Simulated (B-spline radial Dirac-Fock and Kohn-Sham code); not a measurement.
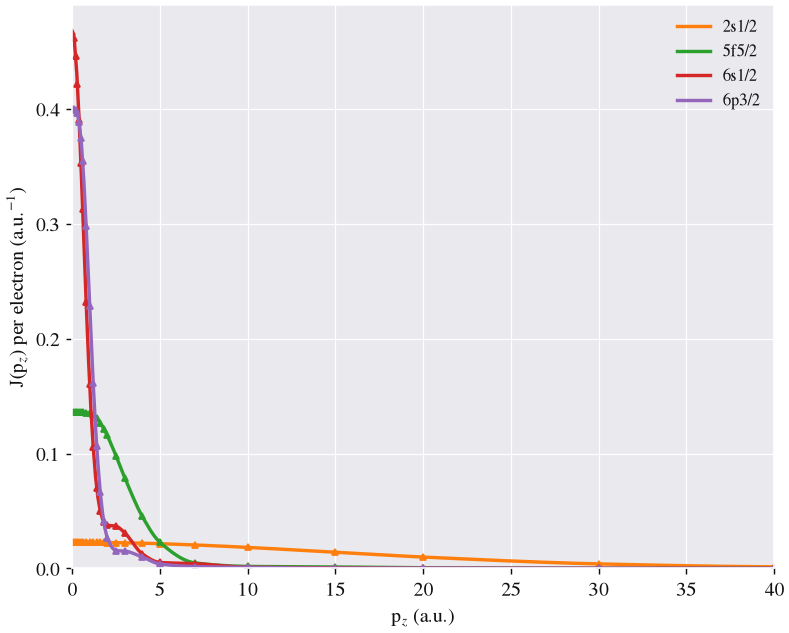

Fig. 1. Compton profiles of the subshells 2s1/2, 5f5/2, 6s1/2 and 6p3/2, per electron. The figure is for the nobelium atom. Computed with a B-spline radial code: the impulse approximation on Dirac–Fock orbitals (average of configuration).

Summarise the result.

2s1/2: J(0) = 0.0227, half width 18 a.u., ⟨p⟩ = 48.9 a.u.; 5f5/2: J(0) = 0.136, half width 3.3 a.u., ⟨p⟩ = 5.09 a.u.; 6s1/2: J(0) = 0.467, half width 0.80 a.u., ⟨p⟩ = 2.74 a.u.; 6p3/2: J(0) = 0.400, half width 1.1 a.u., ⟨p⟩ = 2.14 a.u. Of these the tallest at pz = 0 is 6s1/2.
